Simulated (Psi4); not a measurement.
# SiBrCl3 (bromotrichlorosilane) at SVWN5/cc-pVDZ

What is the vertical ionisation energy of SiBrCl3 (bromotrichlorosilane) at SVWN5/cc-pVDZ? 

The results are computed with Psi4 1.11.

8 further runs of the same task are left out: 7 that didn't finish, 1 set aside as unsound or not needed.

## Step 1: The system as given

SiBrCl3: 5 atoms, total charge 0, spin state singlet. SMILES: `Cl[Si](Cl)(Cl)Br`. The shape is that of a PBE0-D4/def2-TZVP optimisation.

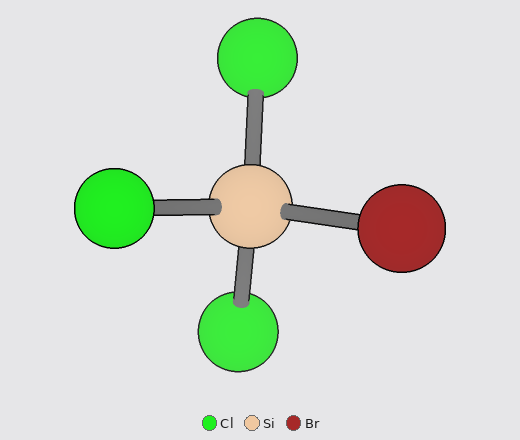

The structure, seen from a chosen angle (chlorine green, silicon light orange, bromine red).

## Step 2: Energy and forces at SVWN5/cc-pVDZ

brcl3si.py reads:

```python
import psi4

psi4.set_memory(1600000000)
psi4.set_num_threads(1)
psi4.core.set_output_file('psi4.out', False)

mol = psi4.geometry("""
Cl
Si 1 2.023315
Cl 2 2.023365 1 109.27652
Cl 2 2.023308 1 109.278 3 119.53035
Br 2 2.187803 4 109.66423 1 -120.23664
units angstrom
symmetry c1
no_reorient
no_com
""")

psi4.set_options({
    'basis': 'cc-pVDZ',
    'puream': True,
    'e_convergence': 1e-09,
    'd_convergence': 1e-08,
    'scf_type': 'pk',
    'dft_radial_points': 99,
    'dft_spherical_points': 590,
})

E, wfn = psi4.gradient("scf", dft_functional={"name": "SVWN5", "x_functionals": {"LDA_X": {}}, "c_functionals": {"LDA_C_VWN": {}}}, molecule=mol, return_wfn=True)
psi4.oeprop(wfn, "LOWDIN_CHARGES", "QUADRUPOLE", "MAYER_INDICES", title="SCF")
print('gradient / Eh bohr^-1')
print(E.np.round(6))
print(f'energy = {wfn.energy():.10f} Eh')
```

Run with:

```
$ python brcl3si.py
```

psi4.out:

```text
[...]
  Running in c1 symmetry.
[...]
  Nuclear repulsion =  718.568568850221368
[...]
  Multiplicity = 1
[...]
  Nalpha       = 50
  Nbeta        = 50
[...]
    Number of basis functions: 99
[...]
   @RKS iter   1: -4235.09026375985650   -8.44408e-01   7.05835e-03 DIIS/ADIIS
[...]
   @RKS iter  11: -4235.29047609016652    1.81899e-12   1.72953e-09 DIIS
[...]
    Orbital Energies [Eh]
    ---------------------
    Doubly Occupied:
       1A   -480.223878     2A   -100.333744     3A   -100.333741
       4A   -100.333736     5A    -65.269496     6A    -61.766750
       7A    -55.742276     8A    -55.739497     9A    -55.739497
      10A     -9.164437    11A     -9.164361    12A     -9.164355
      13A     -8.413464    14A     -7.022291    15A     -7.022286
      16A     -7.022277    17A     -7.014368    18A     -7.014365
      19A     -7.014359    20A     -7.014355    21A     -7.014353
      22A     -7.014346    23A     -6.310395    24A     -6.300683
      25A     -6.300682    26A     -5.156328    27A     -3.598283
      28A     -3.598282    29A     -3.598067    30A     -2.530690
      31A     -2.527971    32A     -2.527971    33A     -2.520698
      34A     -2.520698    35A     -0.817750    36A     -0.775152
[...]
  @RKS Final Energy: -4235.29047609016652
   => Energetics <=
    Nuclear Repulsion Energy =            718.5685688502213679
    One-Electron Energy =               -7321.7913338055132044
    Two-Electron Energy =                2555.8370974672379816
    DFT Exchange-Correlation Energy =    -187.9048086021134338
    Empirical Dispersion Energy =           0.0000000000000000
    VV10 Nonlocal Energy =                  0.0000000000000000
    Total Energy =                      -4235.2904760901665213
[...]
  -Total Gradient:
     Atom            X                  Y                   Z
    ------   -----------------  -----------------  -----------------
       1       -0.000070545613     0.000036888650     0.010776171918
       2        0.005320813740    -0.003077850394    -0.002201222345
       3       -0.000078769751     0.010174233572    -0.003515714233
       4       -0.008911306469    -0.004966474428    -0.003523217935
       5        0.003724505036    -0.002171230683    -0.001540146855
[...]
 Multipole Moments:
 ------------------------------------------------------------------------------------
     Multipole            Electronic (a.u.)      Nuclear  (a.u.)        Total (a.u.)
 ------------------------------------------------------------------------------------
 L = 1.  Multiply by 2.5417464519 to convert [e a0] to [Debye]
 Dipole X            :         -9.1925369            9.1416374           -0.0508994
 Dipole Y            :          5.3576015           -5.3278032            0.0297983
 Dipole Z            :          3.8022001           -3.7811579            0.0210422
 Magnitude           :                                                    0.0626217
 L = 2.  Multiply by 1.3450342976 to convert [e a0^2] to [Debye ang]
 Quadrupole XX       :       -572.8997869          523.0762170          -49.8235699
 Quadrupole XY       :        111.9250476         -112.1834615           -0.2584138
[...]
```

Standard output:

```text
gradient / Eh bohr^-1
[[-7.1000e-05  3.7000e-05  1.0776e-02]
 [ 5.3210e-03 -3.0780e-03 -2.2010e-03]
 [-7.9000e-05  1.0174e-02 -3.5160e-03]
 [-8.9110e-03 -4.9660e-03 -3.5230e-03]
 [ 3.7250e-03 -2.1710e-03 -1.5400e-03]]
energy = -4235.2904760902 Eh
```

Run time: 3 min. Hardware: 1 thread of Intel Xeon 6975P-C (Granite Rapids), shared host; peak memory 0.79 GiB.

## Step 3: The doublet cation: the energy at USVWN5/cc-pVDZ

input.inp reads:

```
memory 1600 mb

molecule mol {
  1 2
  Cl    -0.852900    -0.217700     1.821600
  Si     0.003400    -0.042600    -0.003200
  Cl     1.690500    -1.158200    -0.059200
  Cl    -1.285700    -0.709700    -1.412800
  Br     0.494400     2.054400    -0.387900
  symmetry c1
  no_reorient
  no_com
}

set {
  basis                   cc-pVDZ
  reference               uks
  puream                  true
  e_convergence           1e-09
  d_convergence           1e-06
  scf_type                pk
  dft_radial_points       99
  dft_spherical_points    590
  maxiter                 100
  soscf                   true
  soscf_start_convergence 0.001
}

E, wfn = energy('scf', dft_functional={"name": "SVWN5", "x_functionals": {"LDA_X": {}}, "c_functionals": {"LDA_C_VWN": {}}}, return_wfn=True)
oeprop(wfn, 'LOWDIN_CHARGES', 'WIBERG_LOWDIN_INDICES', 'QUADRUPOLE', title='SCF')
print_variables()
```

Run with:

```
$ psi4 -i input.inp -o input.out -n 1
```

input.out:

```text
[...]
  Running in c1 symmetry.
[...]
  Nuclear repulsion =  718.568526331859971
[...]
  Multiplicity = 2
[...]
  Nalpha       = 50
  Nbeta        = 49
[...]
    Number of basis functions: 99
[...]
   @UKS iter   1: -4234.71499007159127   -4.69135e-01   6.59423e-03 DIIS/ADIIS
[...]
   @UKS iter  63: -4234.89877851324945   -4.36557e-10   4.04142e-07 SOKS, nmicro=conv
[...]
   @S^2 Observed:                7.506887412E-01
[...]
    Orbital Energies [Eh]
    ---------------------
    Alpha Occupied:
       1A   -480.464256     2A   -100.551270     3A   -100.551266
       4A   -100.546106     5A    -65.470447     6A    -62.006284
       7A    -55.981356     8A    -55.981103     9A    -55.978127
      10A     -9.380670    11A     -9.380617    12A     -9.375575
      13A     -8.653093    14A     -7.237517    15A     -7.237510
      16A     -7.234290    17A     -7.234282    18A     -7.232640
      19A     -7.229007    20A     -7.229001    21A     -7.228682
      22A     -7.224168    23A     -6.547336    24A     -6.546444
      25A     -6.537072    26A     -5.358623    27A     -3.800592
      28A     -3.800411    29A     -3.800239    30A     -2.770445
      31A     -2.770211    32A     -2.763211    33A     -2.762535
      34A     -2.760472    35A     -1.027742    36A     -0.985323
[...]
  @UKS Final Energy: -4234.89877851324945
   => Energetics <=
    Nuclear Repulsion Energy =            718.5685263318599709
    One-Electron Energy =               -7300.0114924938407057
    Two-Electron Energy =                2534.0873765262094821
    DFT Exchange-Correlation Energy =    -187.5431888774781441
    Empirical Dispersion Energy =           0.0000000000000000
    VV10 Nonlocal Energy =                  0.0000000000000000
    Total Energy =                      -4234.8987785132494537
[...]
 Multipole Moments:
 ------------------------------------------------------------------------------------
     Multipole            Electronic (a.u.)      Nuclear  (a.u.)        Total (a.u.)
 ------------------------------------------------------------------------------------
 L = 1.  Multiply by 2.5417464519 to convert [e a0] to [Debye]
 Dipole X            :        -18.6349334           18.3944051           -0.2405282
 Dipole Y            :        -66.6132296           67.7512169            1.1379873
 Dipole Z            :         13.5599143          -14.5095062           -0.9495918
 Magnitude           :                                                    1.5015304
 L = 2.  Multiply by 1.3450342976 to convert [e a0^2] to [Debye ang]
 Quadrupole XX       :       -391.8275728          348.5557931          -43.2717797
 Quadrupole XY       :        -72.0721835           74.7449533            2.6727699
[...]
```

Run time: 6.3 min. Hardware: 1 thread of Intel Xeon 6975P-C (Granite Rapids), shared host; peak memory 0.79 GiB.

## Step 4: What came out

Level: SVWN5/cc-pVDZ.

```
                                          quantity           value
                     singlet SiBrCl3: total energy  -4235.29048 Eh
                    singlet SiBrCl3: dipole moment          0.16 D
                      singlet SiBrCl3: HOMO energy        -7.74 eV
                      singlet SiBrCl3: LUMO energy        -2.02 eV
                    singlet SiBrCl3: HOMO–LUMO gap         5.72 eV
         singlet SiBrCl3: largest force on an atom      0.555 eV/Å
                      doublet cation: total energy  -4234.89878 Eh
doublet cation: HOMO energy (highest over α and β)       -13.45 eV
 doublet cation: LUMO energy (lowest over α and β)       -13.34 eV
                              doublet cation: ⟨S²⟩           0.751
vertical ionisation energy (to the doublet cation)       10.659 eV
```

The vertical ionisation energy comes to 10.66 eV (1028 kJ/mol). The largest force (singlet SiBrCl3) is 0.56 eV/Å: the shape isn't a stationary point for this species at this level. −ε(HOMO) before ionisation, 7.74 eV, is 2.92 eV below this ionisation energy.
